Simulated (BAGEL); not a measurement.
**[C2H3BCl2]+ (SMILES [CH2][CH+]B(Cl)Cl): UHF/6-31G(d) (density fitting with qzvpp-jkfit, spherical functions)**

Aim: the vertical doublet–quartet gap of [C2H3BCl2]+ at UHF/6-31G* (density fitting with qzvpp-jkfit, spherical functions), from 2 runs. 

The calculation is run with BAGEL 1.2.2.

1 further run of the same task is left out (set aside as unsound or not needed). Runs told in other sessions of the task aren't counted.

## Step 1: Starting point

[C2H3BCl2]+: 8 atoms, total charge +1, spin state doublet. SMILES: `[CH2][CH+]B(Cl)Cl`. The shape is that of a GFN2-xTB optimisation. This is one conformer, not always the lowest.

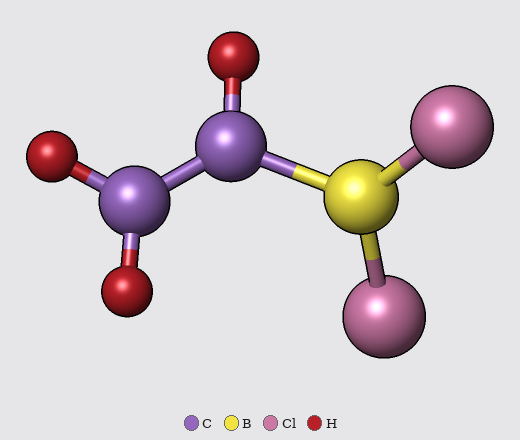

The structure, seen from a chosen angle (carbon purple, boron yellow, chlorine pink, hydrogen red).

## Step 2: A single-point energy at UHF/6-31G(d) (density fitting with qzvpp-jkfit, spherical functions)

Contents of calc.json:

```json
{ "bagel": [

{
  "title": "molecule",
  "basis": "6-31gs.json",
  "df_basis": "qzvpp-jkfit",
  "angstrom": "true",
  "geometry": [
    { "atom": "C", "xyz": [       0.032910,      -0.814150,       1.031200 ] },
    { "atom": "C", "xyz": [       0.068300,       0.333400,       0.405360 ] },
    { "atom": "B", "xyz": [      -0.059630,       0.556770,      -1.204350 ] },
    { "atom": "Cl", "xyz": [      -1.513670,      -0.055230,      -1.812130 ] },
    { "atom": "Cl", "xyz": [       1.174130,       1.349160,      -2.011460 ] },
    { "atom": "H", "xyz": [       0.262120,      -0.875990,       2.093370 ] },
    { "atom": "H", "xyz": [      -0.175380,      -1.774730,       0.580170 ] },
    { "atom": "H", "xyz": [       0.211220,       1.280770,       0.917840 ] }
  ]
},

{
  "title": "uhf",
  "charge": 1,
  "nopen": 1
},

{
  "title": "print",
  "file": "orbitals.molden",
  "orbitals": "true"
}

]}
```

The basis set 6-31G* is read from a file made from the Basis Set Exchange's data (not shown).

Launch:

```
$ BAGEL_NUM_THREADS=1 BAGEL calc.json > calc.out
```

What it wrote:

```text
* using 1 threads per process

  ===============================================================
  ===============================================================

  *** Geometry ***

  { "atom" : "C", "xyz" : [      0.062191,     -1.538521,      1.948686 ] },
  { "atom" : "C", "xyz" : [      0.129068,      0.630035,      0.766019 ] },
  { "atom" : "B", "xyz" : [     -0.112684,      1.052143,     -2.275892 ] },
  { "atom" : "Cl", "xyz" : [     -2.860422,     -0.104370,     -3.424429 ] },
  { "atom" : "Cl", "xyz" : [      2.218784,      2.549543,     -3.801109 ] },
  { "atom" : "H", "xyz" : [      0.495335,     -1.655381,      3.955896 ] },
  { "atom" : "H", "xyz" : [     -0.331420,     -3.353754,      1.096362 ] },
  { "atom" : "H", "xyz" : [      0.399148,      2.420305,      1.734466 ] },

  Number of auxiliary basis functions:      535

  Since a DF basis is specified, we compute 2- and 3-index integrals:
    o Being stored without compression. Storage requirement is 0.030 GB

  Number of basis functions:       84
  Number of electrons      :       54

    * METHOD: MOLECULE                             0.29

  *** Open-shell HF ***

  === Nuclear Repulsion ===
   233.9114796543

      * DIIS with orbital gradients will be used.

  === UHF iteration (6-31gs.json) ===
      0      -1020.72026013          0.02134653           0.20
      1      -1020.80527352          0.01010211           0.19
      2      -1020.82293601          0.00584200           0.19
      3      -1020.83102654          0.00232746           0.15
      4      -1020.83788888          0.00184036           0.15
      5      -1020.84280078          0.00159918           0.15
      6      -1020.85052184          0.00109597           0.15
      7      -1020.85218982          0.00066606           0.15
      8      -1020.85338767          0.00041397           0.15
      9      -1020.85355206          0.00018385           0.15
     10      -1020.85365826          0.00011939           0.15
     11      -1020.85369201          0.00006976           0.15
     12      -1020.85370166          0.00003693           0.15
     13      -1020.85370387          0.00001802           0.15
     14      -1020.85370432          0.00000877           0.16
     15      -1020.85370442          0.00000416           0.15
     16      -1020.85370445          0.00000241           0.15
     17      -1020.85370446          0.00000132           0.15
     18      -1020.85370446          0.00000078           0.15
     19      -1020.85370447          0.00000048           0.15
     20      -1020.85370447          0.00000027           0.15
     21      -1020.85370447          0.00000014           0.15
     22      -1020.85370447          0.00000006           0.15
     23      -1020.85370447          0.00000003           0.15
     24      -1020.85370447          0.00000002           0.15
     25      -1020.85370447          0.00000001           0.19
    * SCF iteration converged.

    * S^2 (UHF) is 0.7583

    * Permanent dipole moment:
           (   -0.304036,     0.951205,    -2.921624) a.u.

    * METHOD: UHF                                  4.27

    * METHOD: PRINT                                0.01

  ===============================================================
```

Run time: 4.8 s. Hardware: 1 thread of Arm Neoverse V2, shared host; peak memory 0.13 GiB.

## Step 3: The quartet, same level

Contents of input.json:

```json
{ "bagel": [

{
  "title": "molecule",
  "basis": "6-31gs.json",
  "df_basis": "qzvpp-jkfit",
  "angstrom": "true",
  "geometry": [
    { "atom": "C", "xyz": [    0.032910,   -0.814150,    1.031200 ] },
    { "atom": "C", "xyz": [    0.068300,    0.333400,    0.405360 ] },
    { "atom": "B", "xyz": [   -0.059630,    0.556770,   -1.204350 ] },
    { "atom": "Cl", "xyz": [   -1.513670,   -0.055230,   -1.812130 ] },
    { "atom": "Cl", "xyz": [    1.174130,    1.349160,   -2.011460 ] },
    { "atom": "H", "xyz": [    0.262120,   -0.875990,    2.093370 ] },
    { "atom": "H", "xyz": [   -0.175380,   -1.774730,    0.580170 ] },
    { "atom": "H", "xyz": [    0.211220,    1.280770,    0.917840 ] }
  ]
},
{
  "title": "uhf",
  "charge": 1,
  "nopen": 3
},
{
  "title": "print",
  "file": "orbitals.molden",
  "orbitals": "true"
}

]}
```

The basis set 6-31G* is read from a file made from the Basis Set Exchange's data (not shown).

Launch:

```
$ BAGEL_NUM_THREADS=1 BAGEL input.json > input.out
```

What it wrote:

```text
* using 1 threads per process

  ===============================================================
  ===============================================================

  *** Geometry ***

  { "atom" : "C", "xyz" : [      0.062191,     -1.538521,      1.948686 ] },
  { "atom" : "C", "xyz" : [      0.129068,      0.630035,      0.766019 ] },
  { "atom" : "B", "xyz" : [     -0.112684,      1.052143,     -2.275892 ] },
  { "atom" : "Cl", "xyz" : [     -2.860422,     -0.104370,     -3.424429 ] },
  { "atom" : "Cl", "xyz" : [      2.218784,      2.549543,     -3.801109 ] },
  { "atom" : "H", "xyz" : [      0.495335,     -1.655381,      3.955896 ] },
  { "atom" : "H", "xyz" : [     -0.331420,     -3.353754,      1.096362 ] },
  { "atom" : "H", "xyz" : [      0.399148,      2.420305,      1.734466 ] },

  Number of auxiliary basis functions:      535

  Since a DF basis is specified, we compute 2- and 3-index integrals:
    o Being stored without compression. Storage requirement is 0.030 GB

  Number of basis functions:       84
  Number of electrons      :       54

    * METHOD: MOLECULE                             0.26

  *** Open-shell HF ***

  === Nuclear Repulsion ===
   233.9114796543

      * DIIS with orbital gradients will be used.

  === UHF iteration (6-31gs.json) ===
      0      -1020.55114278          0.01932059           0.15
      1      -1020.64209402          0.00779815           0.15
      2      -1020.65891884          0.00461313           0.15
      3      -1020.66437433          0.00171966           0.15
      4      -1020.66800226          0.00075108           0.14
      5      -1020.66923931          0.00026097           0.14
      6      -1020.66942745          0.00012943           0.14
      7      -1020.66946881          0.00008008           0.14
      8      -1020.66948747          0.00005147           0.15
      9      -1020.66949671          0.00002668           0.15
     10      -1020.66949929          0.00001757           0.15
     11      -1020.66950023          0.00001222           0.15
     12      -1020.66950070          0.00000733           0.15
     13      -1020.66950086          0.00000553           0.15
     14      -1020.66950096          0.00000367           0.19
     15      -1020.66950100          0.00000233           0.19
     16      -1020.66950102          0.00000154           0.19
     17      -1020.66950102          0.00000108           0.19
     18      -1020.66950103          0.00000062           0.19
     19      -1020.66950103          0.00000041           0.19
     20      -1020.66950103          0.00000029           0.17
     21      -1020.66950103          0.00000018           0.15
     22      -1020.66950103          0.00000014           0.15
     23      -1020.66950103          0.00000011           0.15
     24      -1020.66950103          0.00000008           0.15
     25      -1020.66950103          0.00000005           0.15
     26      -1020.66950103          0.00000003           0.15
     27      -1020.66950103          0.00000002           0.15
     28      -1020.66950103          0.00000001           0.14
     29      -1020.66950103          0.00000001           0.14
    * SCF iteration converged.

    * S^2 (UHF) is 3.7793

    * Permanent dipole moment:
           (   -0.135020,     0.128016,    -1.265722) a.u.

    * METHOD: UHF                                  4.87

    * METHOD: PRINT                                0.01

  ===============================================================
```

It took 5.4 s on 1 thread of Arm Neoverse V2, shared host; peak memory 0.13 GiB.

## Step 4: Summary of results

Level: UHF/6-31G* (density fitting with qzvpp-jkfit, spherical functions).

| quantity | value |
| --- | --- |
| doublet: total energy | -1020.85370 Eh |
| doublet: ⟨S²⟩ | 0.758 |
| quartet: total energy | -1020.66950 Eh |
| quartet: ⟨S²⟩ | 3.779 |
| vertical energy of the quartet above the doublet | 5.012 eV |

In words: At this shape the quartet lies 5.01 eV (116 kcal/mol) above the doublet.
